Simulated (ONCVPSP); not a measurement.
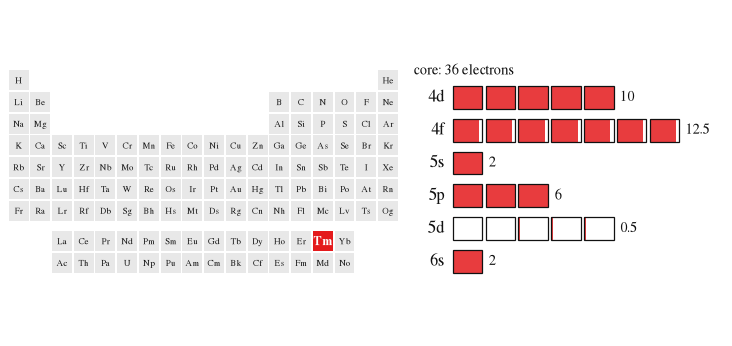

Left, the place of thulium in the periodic table; right, the valence shells of the reference configuration: a box for each of the 2l + 1 orbitals, shaded by the share of the shell that is filled, with the electron count at the right.

# Pseudopotential generation for Tm (part 1 of 2)

- system: thulium (Tm, Z = 69), core [Kr], reference valence 4d10 4f12.5 5s2 5p6 5d0.5 6s2, valence charge 33.
- method: ONCV potential, LDA (Perdew-Wang 92), fully relativistic, made with ONCVPSP 4.0.1

## The input
```
# ATOM AND REFERENCE CONFIGURATION
# atsym  z   nc   nv     iexc    psfile
  Tm 69.00    8    6  -001012      upf
#
#   n    l    f
    1    0    2.00
    2    0    2.00
    2    1    6.00
    3    0    2.00
    3    1    6.00
    3    2   10.00
    4    0    2.00
    4    1    6.00
    4    2   10.00
    4    3   12.50
    5    0    2.00
    5    1    6.00
    5    2    0.50
    6    0    2.00
#
# PSEUDOPOTENTIAL AND OPTIMIZATION
# lmax
    3
#
#   l,   rc,      ep,       ncon, nbas, qcut
    0    1.65    0.00    3    7    7.40
    1    2.30    0.00    4    7    5.00
    2    0.80    0.00    4    9   17.00
    3    1.30    0.00    5   10   10.80
#
# LOCAL POTENTIAL
# lloc, lpopt,  rc(5),   dvloc0
    4    4    0.70    3.00
#
# VANDERBILT-KLEINMAN-BYLANDER PROJECTORs
# l, nproj, debl
    0    2    0.40
    1    2    2.00
    2    2    3.60
    3    2    3.40
#
# MODEL CORE CHARGE
# icmod, fcfact, rcfact
    0    0.00    0.00
#
# LOG DERIVATIVE ANALYSIS
# epsh1, epsh2, depsh
   -8.00    5.00    0.04
#
# OUTPUT GRID
# rlmax, drl
    6.00    0.01
#
# TEST CONFIGURATIONS
# ncnf
    4
# nvcnf
#   n    l    f
    6
    4    2   10.00
    4    3   13.00
    5    0    2.00
    5    1    6.00
    5    2    0.00
    6    0    2.00
#
    6
    4    2   10.00
    4    3   13.00
    5    0    2.00
    5    1    6.00
    5    2    0.00
    6    0    1.00
#
    6
    4    2   10.00
    4    3   13.00
    5    0    2.00
    5    1    6.00
    5    2    0.00
    6    0    0.00
#
    6
    4    2   10.00
    4    3   13.00
    5    0    1.00
    5    1    6.00
    5    2    0.00
    6    0    2.00
#
```

Hardware: 1 CPU thread, shared host.

Run as:
```bash
oncvpspr.x < Tm.dat > Tm.out
```

## Output (extracts)
```
ONCVPSP  (Optimized Norm-Conservinng Vanderbilt PSeudopotential)
relativistic version 4.0.1

#   n    l    f        energy (Ha)
    1    0    2.00    -2.1744567D+03
    2    0    2.00    -3.6680001D+02
    2    1    6.00    -3.1374275D+02    -3.4972474D+02
    3    0    2.00    -8.2525351D+01
    3    1    6.00    -6.7404644D+01    -7.4999509D+01
    3    2   10.00    -5.2865258D+01    -5.4526382D+01
    4    0    2.00    -1.6343419D+01
    4    1    6.00    -1.1593849D+01    -1.3318035D+01
    4    2   10.00    -6.2940505D+00    -6.6081081D+00
    4    3   12.50    -2.1726266D-01    -2.6264216D-01
    5    0    2.00    -2.0437951D+00
    5    1    6.00    -9.9786557D-01    -1.2161253D+00
    5    2    0.50    -5.4385564D-02    -6.3815876D-02
    6    0    2.00    -1.6122526D-01

Reference configufation results
  iterations    36
  all-electron total energy (Ha)   -1.35736319D+04

Begin loop to  construct optimized pseudo wave functions
and semi-local pseudopoentials for all angular momenta

Calculating optimized projector #   1

 for l=   0

    Fraction of norm inside rc  0.858724
    Optimizing pswf for qcut=   7.40 a_B^-1,  ecut=  27.38 Ha
    Residual kinetic energy error=  2.13D-06 Ha

    Energy error per electron        Cutoff
         Ha          eV             Ha
         0.01000     0.27211       15.20
         0.00100     0.02721       19.24
         0.00010     0.00272       22.56
         0.00001     0.00027       25.61

Calculating optimized projector #   2

 for l=   0

    Fraction of norm inside rc  0.037576
    Optimizing pswf for qcut=   7.40 a_B^-1,  ecut=  27.38 Ha
    Residual kinetic energy error=  5.61D-07 Ha

    Energy error per electron        Cutoff
         Ha          eV             Ha
         0.01000     0.27211       10.98
         0.00100     0.02721       16.58
         0.00010     0.00272       20.80
         0.00001     0.00027       23.98

   Wellstate for l =  1  n =  7 kap= -2
     eigenvalue =   1.0021
     asymptotic potential =   1.5021
     half-point radius =  4.8592

Calculating optimized projector #   1

 for l=   1

    Fraction of norm inside rc  0.919625
    Optimizing pswf for qcut=   5.00 a_B^-1,  ecut=  12.49 Ha
    Residual kinetic energy error=  1.14D-06 Ha

    Energy error per electron        Cutoff
         Ha          eV             Ha
         0.01000     0.27211        6.38
         0.00100     0.02721        8.41
         0.00010     0.00272       10.10
         0.00001     0.00027       11.28

Calculating optimized projector #   2

 for l=   1

    Fraction of norm inside rc  0.136452
    Optimizing pswf for qcut=   5.00 a_B^-1,  ecut=  12.49 Ha
    Residual kinetic energy error=  3.39D-05 Ha

    Energy error per electron        Cutoff
         Ha          eV             Ha
         0.01000     0.27211        5.82
         0.00100     0.02721        7.71
         0.00010     0.00272        9.49
         0.00001     0.00027       29.06

   Wellstate for l =  1  n =  7 kap=  1
     eigenvalue =   0.7839

Calculating optimized projector #   1

 for l=   1

    Fraction of norm inside rc  0.950780
    Optimizing pswf for qcut=   5.00 a_B^-1,  ecut=  12.49 Ha
    Residual kinetic energy error=  1.73D-05 Ha

    Energy error per electron        Cutoff
         Ha          eV             Ha
         0.01000     0.27211        7.40
         0.00100     0.02721        9.52
         0.00010     0.00272       11.21
         0.00001     0.00027       14.79

Calculating optimized projector #   2

 for l=   1

    Fraction of norm inside rc  0.156665
    Optimizing pswf for qcut=   5.00 a_B^-1,  ecut=  12.49 Ha
    Residual kinetic energy error=  1.15D-05 Ha

    Energy error per electron        Cutoff
         Ha          eV             Ha
         0.01000     0.27211        6.69
         0.00100     0.02721        8.84
         0.00010     0.00272       10.63
         0.00001     0.00027       14.31

Calculating optimized projector #   1

 for l=   2

    Fraction of norm inside rc  0.855834
    Optimizing pswf for qcut=  16.98 a_B^-1,  ecut= 144.14 Ha
    Residual kinetic energy error=  3.55D-05 Ha

    Energy error per electron        Cutoff
         Ha          eV             Ha
         0.01000     0.27211      104.23
         0.00100     0.02721      121.90
         0.00010     0.00272      136.35
         0.00001     0.00027      258.28

Calculating optimized projector #   2

 for l=   2

    Fraction of norm inside rc  0.013593
    Optimizing pswf for qcut=  16.98 a_B^-1,  ecut= 144.14 Ha
    Residual kinetic energy error=  3.15D-06 Ha

    Energy error per electron        Cutoff
         Ha          eV             Ha
         0.01000     0.27211       74.30
         0.00100     0.02721       99.56
         0.00010     0.00272      120.10
         0.00001     0.00027      136.18

Calculating optimized projector #   1

 for l=   2

    Fraction of norm inside rc  0.868483
    Optimizing pswf for qcut=  16.98 a_B^-1,  ecut= 144.14 Ha
    Residual kinetic energy error=  4.77D-05 Ha

    Energy error per electron        Cutoff
         Ha          eV             Ha
         0.01000     0.27211      106.46
         0.00100     0.02721      123.69
         0.00010     0.00272      138.45
         0.00001     0.00027      330.34

Calculating optimized projector #   2

 for l=   2

    Fraction of norm inside rc  0.014956
    Optimizing pswf for qcut=  16.98 a_B^-1,  ecut= 144.14 Ha
    Residual kinetic energy error=  4.97D-06 Ha

    Energy error per electron        Cutoff
         Ha          eV             Ha
         0.01000     0.27211       77.81
         0.00100     0.02721      103.21
         0.00010     0.00272      123.17
         0.00001     0.00027      139.18

   Wellstate for l =  3  n =  6 kap= -4
     eigenvalue =   3.1827
     asymptotic potential =   3.6827
     half-point radius =  2.9145

Calculating optimized projector #   1

 for l=   3

    Fraction of norm inside rc  0.883017
    Optimizing pswf for qcut=  10.81 a_B^-1,  ecut=  58.44 Ha
    Residual kinetic energy error=  1.31D-02 Ha

    Energy error per electron        Cutoff
         Ha          eV             Ha
         0.01000     0.27211       60.68
         0.00100     0.02721      226.17
         0.00010     0.00272      258.04
         0.00001     0.00027      367.59

Calculating optimized projector #   2

 for l=   3

    Fraction of norm inside rc  0.096033
    Optimizing pswf for qcut=  10.81 a_B^-1,  ecut=  58.44 Ha
    Residual kinetic energy error=  1.74D-02 Ha

    Energy error per electron        Cutoff
         Ha          eV             Ha
         0.01000     0.27211       62.43
         0.00100     0.02721      207.31
         0.00010     0.00272      297.17
         0.00001     0.00027      321.28

   Wellstate for l =  3  n =  6 kap=  3
     eigenvalue =   3.1374

Calculating optimized projector #   1

 for l=   3

    Fraction of norm inside rc  0.892238
    Optimizing pswf for qcut=  10.81 a_B^-1,  ecut=  58.44 Ha
    Residual kinetic energy error=  1.36D-02 Ha

    Energy error per electron        Cutoff
         Ha          eV             Ha
         0.01000     0.27211       62.06
         0.00100     0.02721      227.10
         0.00010     0.00272      258.08
         0.00001     0.00027      320.02

Calculating optimized projector #   2

 for l=   3

    Fraction of norm inside rc  0.097219
    Optimizing pswf for qcut=  10.81 a_B^-1,  ecut=  58.44 Ha
    Residual kinetic energy error=  1.81D-02 Ha

    Energy error per electron        Cutoff
         Ha          eV             Ha
         0.01000     0.27211       62.83
         0.00100     0.02721      216.48
         0.00010     0.00272      298.00
         0.00001     0.00027      321.83

Construct Vanderbilt / Kleinmman-Bylander projectors

B matrix Hermiticity error, ll=  0  kap= -1
   1   2    1.8213D-04

  Orthonormal projector coefficients  2.0014E+01  1.4307E+00

B matrix Hermiticity error, ll=  1  kap= -2
   1   2   -1.9518D-04

  Orthonormal projector coefficients  1.3636E+01  7.6966E-01

B matrix Hermiticity error, ll=  1  kap=  1
   1   2   -2.3040D-04

  Orthonormal projector coefficients  1.4275E+01  8.8402E-01

B matrix Hermiticity error, ll=  2  kap= -3
   1   2    1.2517D-03

  Orthonormal projector coefficients -1.0365E+01 -2.2532E+00

B matrix Hermiticity error, ll=  2  kap=  2
   1   2    1.4057D-03

  Orthonormal projector coefficients -1.1337E+01 -2.4169E+00

B matrix Hermiticity error, ll=  3  kap= -4
   1   2   -7.2089D-04

  Orthonormal projector coefficients -1.6137E+01 -7.9147E+00

B matrix Hermiticity error, ll=  3  kap=  3
   1   2   -7.3699D-04

  Orthonormal projector coefficients -1.6261E+01 -7.9925E+00

 Orthonormal scalar projector coefficients, l =  1
  1.3829E+01  8.0752E-01  1.9308E-02  3.5854E-04

 Orthonormal spin-orbit projector coefficients, l =  1
 -1.0313E+00  4.3323E-01  1.0222E-01 -6.7710E-03

 Orthonormal scalar projector coefficients, l =  2
 -1.0753E+01 -2.3170E+00 -2.4603E-03 -1.4626E-05

 Orthonormal spin-orbit projector coefficients, l =  2
  4.0327E-01  9.2466E-02 -4.1090E-02 -2.6005E-04

 Orthonormal scalar projector coefficients, l =  3
 -1.6190E+01 -7.9480E+00 -5.6135E-05 -2.5835E-05

 Orthonormal spin-orbit projector coefficients, l =  3
  3.9705E-02  2.6855E-02 -5.3297E-03 -3.6485E-03

Pseudoatom total energy -565.845001

Diagnostic tests using Vanderbilt-Kleinman-Bylander pseudopotentials
  relativistic with J = L +/- 1/2 projectors

   l  kap   rcore       rmatch      e in        delta e    norm test   slope test

   0  -1   1.6586515   1.7090117  -2.0437951   0.0000093   1.0001682   1.0001783
   0  -1   1.6586515   1.7090117  -0.1612253   0.0000033   1.0000511   1.0000440

   1  -2   2.3048575   2.3748380  -0.9978656  -0.0000011   1.0000647   1.0000673
   1   1   2.3048575   2.3748380  -1.2161253   0.0000001   1.0000983   1.0000941
   1  -2   2.3048575   2.3748380   1.0021344   0.0000187   0.9999793   0.9999793
   1   1   2.3048575   2.3748380   0.9590596   0.0000135   1.0001976   1.0001976

   2  -3   0.8042656   0.8286848  -6.2940505  -0.0006430   1.0005775   1.0006519
   2   2   0.8042656   0.8286848  -6.6081081  -0.0003595   1.0006344   1.0005998
   2  -3   0.8042656   0.8286848  -0.0543856   0.0000179   1.0001258   1.0002997
   2   2   0.8042656   0.8286848  -0.0638159   0.0000918   1.0007206   1.0008189

   3  -4   1.3056775   1.3453207  -0.2172627  -0.0000080   1.0003152   1.0003528
   3   3   1.3056775   1.3453207  -0.2626422   0.0000091   1.0003557   1.0003014
   3  -4   1.3056775   1.3453207   3.1827373   0.0001563   1.0003565   1.0003565
   3   3   1.3056775   1.3453207   3.1766858   0.0001843   1.0003521   1.0003521

Diagnostic tests using Vanderbilt-Kleinman-Bylander pseudopotentials
  relativistic with scalar and spin-orbit non-local projectors

   l  kap   rcore       rmatch      e in        delta e    norm test   slope test

   0  -1   1.6586515   1.7090117  -2.0437951   0.0000093   1.0001682   1.0001783
   0  -1   1.6586515   1.7090117  -0.1612253   0.0000033   1.0000511   1.0000440

   1  -2   2.3048575   2.3748380  -0.9978656  -0.0000012   1.0000656   1.0000681
   1   1   2.3048575   2.3748380  -1.2161253  -0.0000005   1.0001006   1.0000961
   1  -2   2.3048575   2.3748380   1.0021344   0.0000031   0.9999797   0.9999797
   1   1   2.3048575   2.3748380   0.9590596  -0.0000030   1.0001999   1.0001999

   2  -3   0.8042656   0.8286848  -6.2940505  -0.0003350   1.0005823   1.0006976
   2   2   0.8042656   0.8286848  -6.6081081  -0.0001374   1.0006371   1.0006299
   2  -3   0.8042656   0.8286848  -0.0543856   0.0000189   1.0001484   1.0003062
   2   2   0.8042656   0.8286848  -0.0638159   0.0000924   1.0007322   1.0008224

   3  -4   1.3056775   1.3453207  -0.2172627  -0.0000021   1.0003127   1.0003548
   3   3   1.3056775   1.3453207  -0.2626422   0.0000151   1.0003532   1.0003030
   3  -4   1.3056775   1.3453207   3.1827373   0.0001616   1.0003571   1.0003571
   3   3   1.3056775   1.3453207   3.1766858   0.0001895   1.0003526   1.0003526

Ghost test for J = L + 1/2

 Testing for bound ghosts
   n   l    E NL Schr. Eq   E Basis Diag.   E Cutoff

       0                       -9.746288     68.83  WARNING - GHOST(-)
   1   0       -2.043786       -2.043727     68.83
   2   0       -0.161222       -0.051755     68.83

   2   1       -0.997867       -0.997704     42.25

   3   2       -6.294694       -6.294621    687.27
   4   2       -0.054368        0.712420    687.27

   4   3       -0.217271       -0.215851    358.61

 Testing for highly-localized positive-energy ghosts
       l    <radius>/rc     E Basis Diag.   E Cutoff

       1        0.198515        0.613259     42.25  WARNING - GHOST(+)

Ghost test for J = L - 1/2

 Testing for bound ghosts
   n   l    E NL Schr. Eq   E Basis Diag.   E Cutoff

       0                       -9.746288     68.83  WARNING - GHOST(-)
   1   0       -2.043786       -2.043727     68.83
   2   0       -0.161222       -0.051755     68.83

   2   1       -1.216125       -1.215888     42.25

   3   2       -6.608468       -6.608406    687.27
   4   2       -0.063724        0.660077    687.27

   4   3       -0.262633       -0.261510    358.61

 Testing for highly-localized positive-energy ghosts
       l    <radius>/rc     E Basis Diag.   E Cutoff

       1        0.257549        2.054117     42.25  WARNING - GHOST(+)

Test configuration 0

   n   l kap    f        eae           eps        diff
   1   0  -1  2.0000-2174.45674975
   2   0  -1  2.0000 -366.80000880
   2   1  -2  4.0000 -313.74275319
   2   1   1  2.0000 -349.72474193
   3   0  -1  2.0000  -82.52535121
   3   1  -2  4.0000  -67.40464358
   3   1   1  2.0000  -74.99950899
   3   2  -3  6.0000  -52.86525793
   3   2   2  4.0000  -54.52638219
   4   0  -1  2.0000  -16.34341860
   4   1  -2  4.0000  -11.59384905
   4   1   1  2.0000  -13.31803473
   4   2  -3  6.0000   -6.29405054   -6.29469354   -6.43E-04
   4   2   2  4.0000   -6.60810814   -6.60846766   -3.60E-04
   4   3  -4  7.1429   -0.21726266   -0.21727068   -8.02E-06
   4   3   3  5.3571   -0.26264216   -0.26263309    9.07E-06
   5   0  -1  2.0000   -2.04379511   -2.04378581    9.30E-06
   5   1  -2  4.0000   -0.99786557   -0.99786668   -1.12E-06
   5   1   1  2.0000   -1.21612534   -1.21612528    6.62E-08
   5   2  -3  0.3000   -0.05438556   -0.05436762    1.79E-05
   5   2   2  0.2000   -0.06381588   -0.06372409    9.18E-05
   6   0  -1  2.0000   -0.16122526   -0.16122200    3.26E-06

    Total energies and differences
      AE_ref= -1.35736319E+04  AE_tst= -1.35736319E+04  dif=  0.00E+00
      PS_ref= -5.65845001E+02  PS_tst= -5.65845001E+02  dif=  5.68E-13
      PSP excitation error= -5.68E-13

Test configuration 1

   n   l kap    f        eae           eps        diff
   1   0  -1  2.0000-2174.33748581
   2   0  -1  2.0000 -366.67204428
   2   1  -2  4.0000 -313.61566725
   2   1   1  2.0000 -349.59861345
   3   0  -1  2.0000  -82.38507895
   3   1  -2  4.0000  -67.26441143
   3   1   1  2.0000  -74.85994621
   3   2  -3  6.0000  -52.72633118
   3   2   2  4.0000  -54.38773489
   4   0  -1  2.0000  -16.20700094
   4   1  -2  4.0000  -11.46014908
   4   1   1  2.0000  -13.18238087
   4   2  -3  6.0000   -6.16341075   -6.16776384   -4.35E-03
   4   2   2  4.0000   -6.47670450   -6.48109304   -4.39E-03
   4   3  -4  7.4286   -0.10262773   -0.10775090   -5.12E-03
   4   3   3  5.5714   -0.14668426   -0.15204725   -5.36E-03
   5   0  -1  2.0000   -1.96412326   -1.96086414    3.26E-03
   5   1  -2  4.0000   -0.93416203   -0.93042639    3.74E-03
   5   1   1  2.0000   -1.14599649   -1.14208176    3.91E-03
   5   2  -3  0.0000   -0.03250763   -0.03250763    0.00E+00
   5   2   2  0.0000   -0.03968167   -0.03968167    0.00E+00
   6   0  -1  2.0000   -0.14824414   -0.14803762    2.07E-04

    Total energies and differences
      AE_ref= -1.35736319E+04  AE_tst= -1.35736990E+04  dif= -6.71E-02
      PS_ref= -5.65845001E+02  PS_tst= -5.65912474E+02  dif= -6.75E-02
      PSP excitation error=  3.24E-04

Test configuration 2

   n   l kap    f        eae           eps        diff
   1   0  -1  2.0000-2174.58571012
   2   0  -1  2.0000 -366.91914082
   2   1  -2  4.0000 -313.86287695
   2   1   1  2.0000 -349.84594474
   3   0  -1  2.0000  -82.63072590
   3   1  -2  4.0000  -67.51006641
   3   1   1  2.0000  -75.10567667
   3   2  -3  6.0000  -52.97212925
   3   2   2  4.0000  -54.63356504
   4   0  -1  2.0000  -16.45323018
   4   1  -2  4.0000  -11.70666938
   4   1   1  2.0000  -13.42868762
   4   2  -3  6.0000   -6.41020995   -6.41497836   -4.77E-03
   4   2   2  4.0000   -6.72342803   -6.72826607   -4.84E-03
   4   3  -4  7.4286   -0.34994147   -0.35565833   -5.72E-03
   4   3   3  5.5714   -0.39405005   -0.40003158   -5.98E-03
   5   0  -1  2.0000   -2.21434173   -2.21078617    3.56E-03
   5   1  -2  4.0000   -1.18342715   -1.17934802    4.08E-03
   5   1   1  2.0000   -1.39583522   -1.39156700    4.27E-03
   5   2  -3  0.0000   -0.24753842   -0.24753842    0.00E+00
   5   2   2  0.0000   -0.25813996   -0.25813996    0.00E+00
   6   0  -1  1.0000   -0.34696514   -0.34657724    3.88E-04

    Total energies and differences
      AE_ref= -1.35736319E+04  AE_tst= -1.35734523E+04  dif=  1.80E-01
      PS_ref= -5.65845001E+02  PS_tst= -5.65667295E+02  dif=  1.78E-01
      PSP excitation error=  1.82E-03

Test configuration 3

psatom_r: WARNING lschvkbb convergence error n,l,kap,iter=   4   2  -3


ea(ii),et,emin,emax -5.861762E-02 -6.447938E-02 -6.447938E-02 -6.447938E-02

psatom_r: WARNING lschvkbb convergence error n,l,kap,iter=   4   3  -4


ea(ii),et,emin,emax -2.259870E-01 -2.033883E-01 -2.033883E-01 -2.033883E-01

psatom_r: WARNING lschvkbb convergence error n,l,kap,iter=   4   2  -3


ea(ii),et,emin,emax -5.861762E-02 -5.275586E-02 -5.275586E-02 -5.275586E-02

psatom_r: WARNING lschvkbb convergence error n,l,kap,iter=   3   2  -3
```

(Continued in part 2.) Outcome of the run: generated, with a ghost state.

Run time: the ONCVPSP run behind this needed 14 s of wall time on one thread (processor not recorded).
